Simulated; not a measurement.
# Tc of Ir-Rh-Rh-Rh-Ir stack of (111) layers from its phonons

Wanted: λ, ω_log and Tc of Ir-Rh-Rh-Rh-Ir stack of (111) layers. The cell shown first is a relaxed one, from steps not shown here.

Main program and level: unnamed code; DFT PBE, scalar-relativistic, plane waves, PAW; PAW set soft_1.

## (1) The cell after earlier relaxation steps

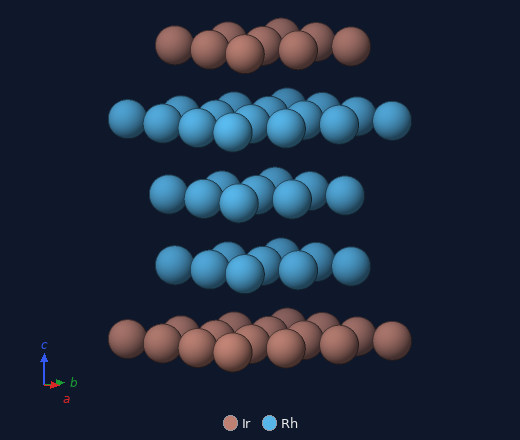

Start, viewed from the side, with the c axis up; iridium pink, rhodium blue. 3×3×1 cells are drawn. Some periodic images of atoms are drawn too.

The cell holds 5 atoms: 2 Ir and 3 Rh. Cell: a = 2.680 Å, b = 2.680 Å, c = 41.351 Å, α = 90.0°, β = 90.0°, γ = 120.0°. Vacuum lies along c.

## (2) Coupling and resistivity: q 3×3×1, k 9×9×1, scattering 18×18×1

The run that gives the couplings also evaluates McMillan's and Allen and Dynes's formulas and, where asked, the Eliashberg equations, over a range of μ*.

The input, input.yaml:

```yaml
crystal:
  lattice:
    - [2.6802083259, -2.8794e-06, 0.0]
    - [-1.3401016693, 2.3211299374, 0.0]
    - [0.0, 0.0, 41.3514443109]
  atoms:
    - { symbol: Ir, position: [0.0, 0.0, 0.1320870452] }
    - { symbol: Rh, position: [0.3333333333, 0.6666666667, 0.1852908767] }
    - { symbol: Rh, position: [0.6666666667, 0.3333333333, 0.2391176455] }
    - { symbol: Rh, position: [0.0, 0.0, 0.2929444143] }
    - { symbol: Ir, position: [0.3333333333, 0.6666666667, 0.3461482457] }
  periodic: [true, true, false]
kpoints:
  mp_grid: { grid: [9, 9, 1] }
hamiltonian:
  xc: pbe
  pseudopotentials: { kind: paw, paw: { folder: soft_1 } }
scf:
  occupations: { method: methfessel_paxton, width: 0.2 }
output:
  eigenvalues: true
phonons:
  method: dfpt
  qmesh: [3, 3, 1]
  temperatures: { t_max: 1000, t_step: 50 }
  qpath:
    path:
      - [0.0, 0.0, 0.0]
      - [0.5, 0.0, 0.0]
      - [0.33333333, 0.33333333, 0.0]
      - [0.0, 0.0, 0.0]
    npoints: 10
  electrical_resistivity:
    mesh: [18, 18, 1]
    temperatures: [20.0, 50.0, 77.0, 100.0, 150.0, 200.0, 300.0, 400.0, 600.0, 800.0]
  superconductivity: { mesh: [18, 18, 1] }
```

Started as:

```console
> dft run input.yaml --threads 4 --pin off --max-ram 12288MiB --backend cpu --events-out ev --progress --plain --runs-dir out
```

Numbers of over 12 decimals in the logs are rounded to 6 here.

Log:

```text
Warning: crystal.symmetry: narrowed to the stabiliser of the run's FFT grids — unitary ops 12 → 6. A phonons.method: dfpt run fills in the rows of the dynamical matrix that it does not solve by its symmetry operations, which is exact only for operations that map its FFT grids onto themselves: filled in by any other, the frequencies could depend on the order in which like atoms are typed, or, by more than the grids' own error, on where the crystal sits among the grids' points. Excluded: 6 operations. The run can therefore solve more perturbations, solve them on more k-points, or both, and cost more. [rest of the remark cut]
Engine: dft, aarch64-unknown-linux-gnu
Pseudopotentials: kind: paw
Pseudopotential: Ir, paw, valence charge 17, recommended cutoff 420 eV (normal), soft_1/Ir.paw
Pseudopotential: Rh, paw, valence charge 17, recommended cutoff 420 eV (normal), soft_1/Rh.paw
Functional definition: PBE
  parameter kappa = 0.804
  parameter beta = 0.066725
  exchange = pbe_x(kappa = kappa, mu = beta*pi^2/3)
  correlation = pbe_c(beta = beta)
Crystal: 5 atoms, lattice volume = 257.252 Å³
Basis set: ecut = 420 eV, 5113 PW (Γ), exchange–correlation on 36×36×576 points (8 copies of the dense FFT grid, shifted against one another)
Bands: 51, of which v1, the nominal top of the filled ones, is band 43 counted from 1 (42 counted from 0)
Symmetry: 12 space group operations
k-points: 12 of 81 (irreducible under 6 space group operations, time reversal used)
Non-local potential: Ir, projectors of the file, l = 0: 3, l = 1: 2, l = 2: 2, l = 3: 1
Non-local potential: Rh, projectors of the file, l = 0: 3, l = 1: 2, l = 2: 2, l = 3: 1
PAW form: soft (Blöchl's): semilocal exchange-correlation on the pseudo side does not see the compensation charge
PAW one-centre angular grid: Ir, 590 points (default); XC on 64 Gauss nodes
PAW one-centre angular grid: Rh, 590 points (default); XC on 64 Gauss nodes
Initial density: superposition of atomic densities (neutral atoms: chi_scale 0, normalization atom)
Initial wavefunctions: pseudopotential atomic-orbital guess
Functional: x = pbe(κ = 0.804, μ = 0.219515), c = pbe(β = 0.066725)
SCF iter   1: F=—  HF=-43083.357714 eV  |F-HF|=—  |Δ(HF+E_count)|=         —  Δρ=7.06e-2  dr2=4.05e1  ethr=3.10e-3  ⟨swp⟩=16.3  Hψ=10194  notcnv=0  defer=33
automatic band count: the SCF goes on with 59 bands, as 51 were too few: they end inside the smearing window of the response
preconditioner: auto → LDOS  [metal: Δε(μ)=0.074 eV  Ē_g=9.625 eV  σ=0.200 eV  W_gap=0.30  n_scr=28 (ndim 8)  ℏωp=15.5 eV  f_vac=0.689  D(μ)=5.28/eV (n_scr^D=24)  β→1.0]
SCF iter   2: F=—  HF=-43084.408771 eV  |F-HF|=—  |Δ(HF+E_count)|=    1.05e0  S|Δr|=    0.00e0  Δρ=8.89e-2  dr2=4.99e1  ethr=3.10e-3  ⟨swp⟩=4.2  Hψ=2062  notcnv=0  defer=66
SCF iter   3: F=—  HF=-43080.943861 eV  |F-HF|=—  |Δ(HF+E_count)|=    3.46e0  S|Δr|=    0.00e0  Δρ=2.07e-2  dr2=2.30e0  ethr=3.10e-3  ⟨swp⟩=2.9  Hψ=1683  notcnv=0  defer=82
SCF iter   4: F=—  HF=-43080.825387 eV  |F-HF|=—  |Δ(HF+E_count)|=   1.18e-1  S|Δr|=    0.00e0  Δρ=6.69e-3  dr2=4.78e-1  ethr=2.71e-3  ⟨swp⟩=3.2  Hψ=1181  notcnv=0  defer=80
SCF iter   5: F=—  HF=-43080.791765 eV  |F-HF|=—  |Δ(HF+E_count)|=   3.36e-2  S|Δr|=    0.00e0  Δρ=2.30e-3  dr2=8.45e-3  ethr=5.62e-4  ⟨swp⟩=2.4  Hψ=1172  notcnv=0  defer=75
SCF iter   6: F=—  HF=-43080.791719 eV  |F-HF|=—  |Δ(HF+E_count)|=   4.63e-5  S|Δr|=    0.00e0  Δρ=6.91e-4  dr2=7.17e-4  ethr=9.94e-6  ⟨swp⟩=4.0  Hψ=1538  notcnv=0  defer=75
SCF iter   7: F=—  HF=-43080.791907 eV  |F-HF|=—  |Δ(HF+E_count)|=   1.88e-4  S|Δr|=    0.00e0  Δρ=2.52e-4  dr2=9.66e-4  ethr=8.44e-7  ⟨swp⟩=3.2  Hψ=1305  notcnv=0  defer=75
SCF iter   8: F=—  HF=-43080.791926 eV  |F-HF|=—  |Δ(HF+E_count)|=   1.91e-5  S|Δr|=    0.00e0  Δρ=1.07e-4  dr2=7.84e-5  ethr=8.44e-7  ⟨swp⟩=1.7  Hψ=778  notcnv=0  defer=75
SCF iter   9: F=—  HF=-43080.791937 eV  |F-HF|=—  |Δ(HF+E_count)|=   1.09e-5  S|Δr|=    0.00e0  Δρ=4.09e-5  dr2=4.34e-6  ethr=9.23e-8  ⟨swp⟩=3.1  Hψ=1279  notcnv=0  defer=75
SCF iter  10: F=—  HF=-43080.792279 eV  |F-HF|=—  |Δ(HF+E_count)|=   3.43e-4  S|Δr|=    0.00e0  Δρ=4.69e-5  dr2=1.08e-5  ethr=5.11e-9  ⟨swp⟩=4.3  Hψ=1810  notcnv=0  defer=75
[...]
SCF 1 converged in 16 iterations: F = -43080.792277 eV  dr2 = 4.48e-12
  greatest PAW one-centre occupation: 1.000 electrons in one spin orbital (limit 2), on the Rh atom at site 2 (counted from 0), in its partial waves of l = 0
phonons: the bands overlap, so this run is a metal and interpolates without the dipole-dipole term. If the crystal is really an insulator or semiconductor, its LO-TO splitting is missing
NSCF: frozen V_eff on 12 k-points
NSCF: frozen V_eff on 41 k-points
DFPT response loops at q = (0, 0, 0) (fractional): preconditioner auto → none (partly filled bands, converged f_vac=0.691); β = 0.50; Broyden in place of MSR1
NSCF: frozen V_eff on 162 k-points
DFPT response loops at q = (0, 0.333333, 0) (fractional): mixed as the last ones told, above
NSCF: frozen V_eff on 162 k-points
DFPT response loops at q = (0.333333, 0.333333, 0) (fractional): mixed as the last ones told, above
Bands: 59, of which v1, the nominal top of the filled ones, is band 43 counted from 1 (42 counted from 0)
k-points: 12 of 81
[...]
sheet resistance at 100 K: 13.33 Ω
  mean free path at 100 K (of a tensor half of its trace): 30.4 nm by what each carries, 24.1 by the Fermi surface alone
  Hall coefficient in a weak field at 100 K (along the normal): 4.177e-10 m³/C (how far it moves between the two finest meshes is not known); by each state's relaxation time: 3.101e-10 m³/C; by a constant relaxation time: 3.558e-10 m³/C
  sheet resistance at 150 K: 26.49 Ω
  mean free path at 150 K (of a tensor half of its trace): 14.7 nm by what each carries, 12.2 by the Fermi surface alone
  Hall coefficient in a weak field at 150 K (along the normal): 4.322e-10 m³/C (how far it moves between the two finest meshes is not known); by each state's relaxation time: 3.112e-10 m³/C; by a constant relaxation time: 3.525e-10 m³/C
  sheet resistance at 200 K: 39.29 Ω
  mean free path at 200 K (of a tensor half of its trace): 9.82 nm by what each carries, 8.19 by the Fermi surface alone
  Hall coefficient in a weak field at 200 K (along the normal): 4.309e-10 m³/C (how far it moves between the two finest meshes is not known); by each state's relaxation time: 3.089e-10 m³/C; by a constant relaxation time: 3.489e-10 m³/C
  sheet resistance at 300 K: 64.06 Ω
  mean free path at 300 K (of a tensor half of its trace): 5.98 nm by what each carries, 5.03 by the Fermi surface alone
  Hall coefficient in a weak field at 300 K (along the normal): 4.195e-10 m³/C (how far it moves between the two finest meshes is not known); by each state's relaxation time: 3.008e-10 m³/C; by a constant relaxation time: 3.403e-10 m³/C
  sheet resistance at 400 K: 88.08 Ω
  mean free path at 400 K (of a tensor half of its trace): 4.34 nm by what each carries, 3.66 by the Fermi surface alone
  Hall coefficient in a weak field at 400 K (along the normal): 4.059e-10 m³/C (how far it moves between the two finest meshes is not known); by each state's relaxation time: 2.915e-10 m³/C; by a constant relaxation time: 3.304e-10 m³/C
  sheet resistance at 600 K: 134.5 Ω
  mean free path at 600 K (of a tensor half of its trace): 2.84 nm by what each carries, 2.39 by the Fermi surface alone
  Hall coefficient in a weak field at 600 K (along the normal): 3.850e-10 m³/C (how far it moves between the two finest meshes is not known); by each state's relaxation time: 2.769e-10 m³/C; by a constant relaxation time: 3.129e-10 m³/C
  sheet resistance at 800 K: 180.1 Ω
  mean free path at 800 K (of a tensor half of its trace): 2.12 nm by what each carries, 1.79 by the Fermi surface alone
  Hall coefficient in a weak field at 800 K (along the normal): 3.748e-10 m³/C (how far it moves between the two finest meshes is not known); by each state's relaxation time: 2.698e-10 m³/C; by a constant relaxation time: 3.012e-10 m³/C
  the resistivity times a path that all electrons share, by the Fermi surface of the deck's mesh alone (half of the trace): 1.331e-15 Ω·m²
  not converged in the mesh (λ; λ_tr; the resistivity at 20 K by 14.24 %; the resistivity at 50 K by 18.45 %; the resistivity at 77 K by 18.51 %; the resistivity at 100 K by 18.25 %; the resistivity at 150 K by 17.10 %; the resistivity at 200 K by 15.79 %; the resistivity at 300 K by 13.73 %; the resistivity at 400 K by 12.38 %; the resistivity at 600 K by 10.98 %; the resistivity at 800 K by 10.39 %): between neighb [...]
  vibrations of 9 cells: unjudged by the run; compare a larger repeat
  the changes of the potential over all sites missed a rigid shift's by 0.14 % (the site terms' by 0.01 %)
  at the force constants' own smearing the fine mesh and the k-points of their solves give squared frequencies that differ by 11.7 % of the larger at the most, at (0.3333, 0.3333, 0)
--- Superconductivity: potentials and phonons of a 3×3×1 supercell ---
           mesh         λ    ħω_log (meV)  μ* declared at (meV)
        18×18×1    0.3678          18.327               19.750
          9×9×1    0.3846          18.170               19.578
  λ by the species' shares of the modes' patterns: Ir 0.1635, Rh 0.2043
  with the Fermi level up to 30.8 meV (the hardest mode) off, states and modes as they are: density of states 2.9669 to 3.3219 /eV of one spin and cell, λ 0.3443 to 0.4012
  transition temperature on the deck's mesh (K), isotropic and anisotropic, restricted to the Fermi surface (FSR) and over the full bandwidth (FBW), and the last with the density of states resolved in a narrower window:
        μ*   McMillan   Allen–Dynes      iso. FSR      iso. FBW    aniso. FSR    aniso. FBW  narrow window
      0.08      0.905         0.918         0.862         0.857         0.957         0.949          0.951
      0.10      0.533         0.540         0.494         0.493         0.572         0.569          0.569
      0.12      0.279         0.283         0.253         0.255         0.312         0.313          0.312
      0.13      0.191         0.193         0.171         0.174         0.221         0.223          0.222
      0.14      0.124         0.126         0.111         0.114         0.151         0.155          0.153
      0.16      0.044         0.044    none_found    none_found    none_found    none_found     none_found
      0.20      0.002         0.002    none_found    none_found    none_found    none_found     none_found
  none_found: no transition down to 0.1 K
  isotope coefficients −∂ln Tc/∂ln M under μ* = 0.13, the force constants as they are, of the isotropic transitions restricted to the Fermi surface and over the full bandwidth: Ir 0.150 and 0.148, Rh 0.003 and -0.001
  gaps at the Fermi level over the full bandwidth under μ* = 0.1, 0.142 K: 0.034 to 0.137 meV
  gaps at the Fermi level over the full bandwidth under μ* = 0.13, 0.056 K: 0.010 to 0.058 meV
  not converged in the mesh (λ, the transition temperature): between neighbouring meshes, the two finest first, λ moves by 4.57 % and the anisotropic transition temperature over the full bandwidth at μ* = 0.13 by 72.71 %; converged means that the two finest part by at most 2.00 % and 5.00 %
  vibrations of 9 cells: unjudged by the run; compare a larger repeat
  the changes of the potential over all sites missed a rigid shift's by 0.14 % (the site terms' by 0.01 %)
  at the force constants' own smearing the fine mesh and the k-points of their solves give squared frequencies that differ by 11.7 % of the larger at the most, at (0.3333, 0.3333, 0)
[key lines of the parts left out:]
SCF converged after 16 iterations
Free energy (F): -43080.792277 eV
Fermi energy:    -5.494124 eV
```

The job ended after 19 min (4 threads of Arm Neoverse V2, shared host; peak memory 4 GiB).

This step gave:

- metallic on mesh: yes
- gap on the k-mesh: 0 eV
- zero point energy: 0.1443 eV/cell
- share of imaginary modes in the plain interpolation between solved wavevectors: 0
- highest frequency, solved or plainly interpolated: 257.1 cm⁻¹
- cell height: 41.35 Å
- sheet resistance 300K: 64.06 Ω/square, mean in the plane
- resistivity at 300 K: 26.49 μΩ cm, mean of the axes, of the whole cell with its vacuum
- coupling constant λ: 0.3678
- density of states at the Fermi level: 3.098 states/eV a spin and cell
- log mean phonon energy ħω_log: 18.33 meV
- transport coupling constant λ_tr: 0.4354, 0.4354, 0 (xx, yy, zz)
- Drude plasma energy: 4.365, 4.365, 0 eV (xx, yy, zz), of the whole cell with its vacuum
- second-moment phonon energy ħω₂: 19.75 meV

An empty cell: under 1 mK by a formula, or no transition down to the floor of the Eliashberg search. Transition temperatures:

```tsv
μ*	McMillan Tc (K)	Allen–Dynes Tc (K)	isotropic Fermi-surface Tc (K)	isotropic full bandwidth Tc (K)	anisotropic Fermi-surface Tc (K)	anisotropic full bandwidth Tc (K)	anisotropic narrow window Tc (K)
0.08	0.905	0.918	0.862	0.857	0.957	0.949	0.951
0.1	0.533	0.54	0.494	0.493	0.572	0.569	0.569
0.12	0.279	0.283	0.253	0.255	0.312	0.313	0.312
0.13	0.191	0.193	0.171	0.174	0.221	0.223	0.222
0.14	0.124	0.126	0.111	0.114	0.151	0.155	0.153
0.16	0.0439	0.0444	-	-	-	-	-
0.2	0.00156	0.00157	-	-	-	-	-
```

The Eliashberg function α²F has structure finer than the step of the table below, so its rows give means over 2 meV, whole bins alone (the curve runs from 0.12 to 30.7 meV). Peaks (meV: height): α²F 13.1: 0.273, 15.5: 0.235, 17.7: 0.559, 20.1: 0.333, 22.2: 0.409, 22.7: 0.435, 27.1: 0.322; α²F tr 13.1: 0.328, 14.3: 0.327, 15.5: 0.398, 17.7: 0.716, 20.1: 0.445, 22.7: 0.486, 27.1: 0.382.

The Eliashberg function α²F by phonon energy; means over each step:

```tsv
phonon energy (meV)	α²F	α²F tr
2	7.2e-5	1.2e-5
4	4.6e-4	2.4e-4
6	0.00180	8.1e-4
8	0.00396	0.00245
10	0.0172	0.0143
12	0.107	0.117
14	0.189	0.229
16	0.131	0.186
18	0.265	0.332
20	0.184	0.221
22	0.299	0.345
24	0.206	0.244
26	0.109	0.127
28	0.176	0.190
```

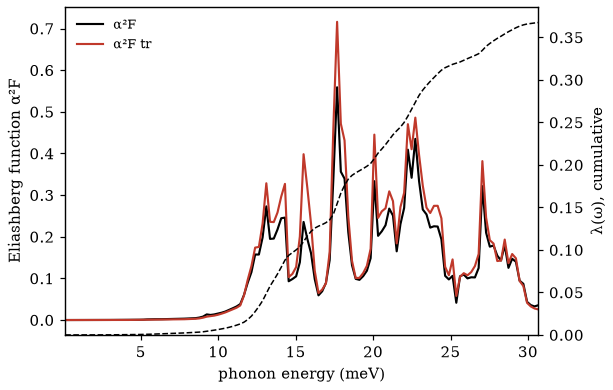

Eliashberg function α²F against phonon energy. The dashed line is the running λ.

The Eliashberg function α²F has structure finer than the step of the table below, so its rows give means over 2 meV, whole bins alone (the curve runs from 0.12 to 30.7 meV). Peaks (meV: height): α²F 13.1: 0.273, 15.5: 0.235, 17.7: 0.559, 20.1: 0.333, 22.2: 0.409, 22.7: 0.435, 27.1: 0.322; Ir 13.1: 0.249, 14.1: 0.228, 15.5: 0.192, 17.7: 0.325, 20.1: 0.0678, 22.2: 0.0765; Rh 17.7: 0.234, 20.1: 0.266, 21.0: 0.230, 22.7: 0.362, 27.1: 0.309.

The Eliashberg function α²F by phonon energy; means over each step:

```tsv
phonon energy (meV)	α²F	Ir	Rh
2	7.2e-5	4.2e-5	3.0e-5
4	4.6e-4	2.6e-4	1.9e-4
6	0.00180	0.00121	5.9e-4
8	0.00396	0.00280	0.00114
10	0.0172	0.0127	0.00445
12	0.107	0.0906	0.0160
14	0.189	0.171	0.0181
16	0.131	0.0915	0.0393
18	0.265	0.136	0.128
20	0.184	0.0345	0.150
22	0.299	0.0475	0.252
24	0.206	0.0339	0.172
26	0.109	0.00849	0.100
28	0.176	0.00501	0.171
```

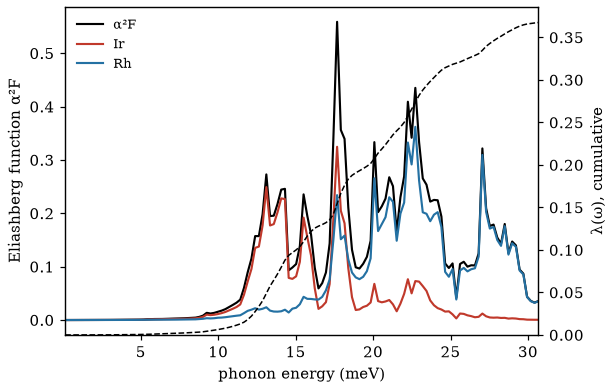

Eliashberg function α²F, plotted against phonon energy. The dashed line is the running λ.

Anisotropic full-bandwidth solution, weighted at the Fermi level. Gaps:

```tsv
mu*	T (K)	mean gap (meV)	5 % (meV)	95 % (meV)	mean Z
0.1	0.142	0.0825	0.0625	0.106	1.38
0.1	0.285	0.0784	0.0594	0.101	1.38
0.1	0.427	0.0629	0.0476	0.0811	1.38
0.1	0.512	0.0424	0.032	0.0549	1.38
0.13	0.0558	0.0316	0.0224	0.0429	1.38
0.13	0.112	0.0299	0.0212	0.0408	1.38
0.13	0.167	0.0239	0.0169	0.0327	1.38
0.13	0.201	0.016	0.0113	0.0221	1.38
```

Table of dTc/da2F by phonon energy:

```tsv
phonon energy (meV)	dTc/da2F (K/meV)
2	-
4	1.64
6	1.23
8	0.983
10	0.820
12	0.701
14	0.611
16	0.541
18	0.484
20	0.437
22	0.397
24	0.363
26	0.334
28	0.309
30	0.287
```

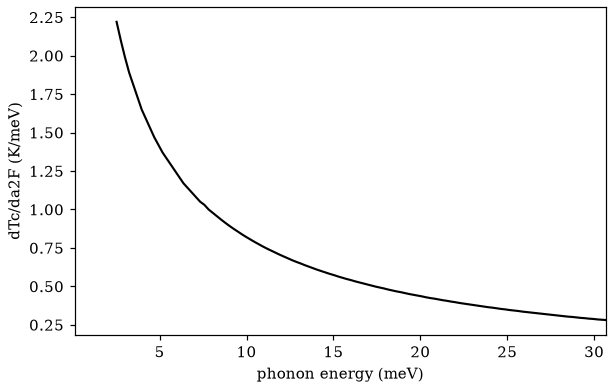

dTc/da2F against phonon energy.

The share of the Fermi-level states by lambda of a state:

```tsv
lambda of a state	share of the Fermi-level states
0.214	0.0023
0.229	0
0.244	0.0013
0.259	0.0013
0.273	0.002
0.288	0.0057
0.303	0.136
0.318	0.015
0.333	0.129
0.348	0.123
0.363	0.139
0.378	0.121
0.393	0.0967
0.408	0.111
0.423	0.0375
0.438	0.0361
0.453	0.003
0.468	0.0161
0.483	0.0057
0.498	0.0159
0.513	3.0e-4
0.528	0.0012
0.543	0
0.558	0.0019
```

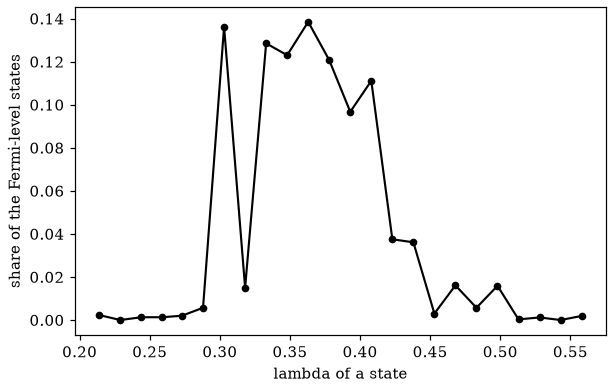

Share of the Fermi-level states against lambda of a state.

## (3) Outcome

```yaml
meshes: q 3×3×1, k 9×9×1, scattering 18×18×1
coupling_constant_lambda: 0.368
log_mean_phonon_energy_omega_log: 18.3 meV
allen_dynes_tc_at_mu_star_0p1: 0.54 K
allen_dynes_tc_at_mu_star_0p13: 0.193 K
anisotropic_eliashberg_tc_at_mu_star_0p1: 0.569 K
anisotropic_eliashberg_tc_at_mu_star_0p13: 0.223 K
```

In the last run (PBE, q 3×3×1, k 9×9×1, scattering 18×18×1), with λ = 0.37 and ħω_log = 18.3 meV, Tc at μ* = 0.13 is 0.19 K by McMillan's formula, 0.19 K by Allen and Dynes's and 0.22 K by the anisotropic Eliashberg equations. Raising μ* from 0.10 to 0.16 lowers the Allen–Dynes value from 0.54 to 0.044 K. The mean gap at a quarter of Tc gives 2Δ/k_B Tc = 3.29, against 3.53 in weak-coupling theory. The gap spreads from 0.022 to 0.043 meV over nine tenths of the Fermi surface. By the run's own test λ is not converged in the fine mesh: it moves by 5 % between the two finest. The run's transport test calls it not converged in the mesh; ρ(300 K) moves by 14 % in the component that moves most. These meshes are coarse. No spin–orbit coupling, which matters for Ir. The structure is a hand-built model. μ* is a typed number, phonons are harmonic, and spin fluctuations are left out; at μ* = 0.13 McMillan's formula turns 1 % in λ into about 9.3 % in Tc.

[Logs are printed without paths, hosts, clocks, repeated set-up lines and the standing remarks that a program may print on its own settings, such as how far it seeks lower states.]

[Hosts, paths, dates, database ids (printed as entryN), source tags and the programs' standing remarks are cut or masked in the printed files.]
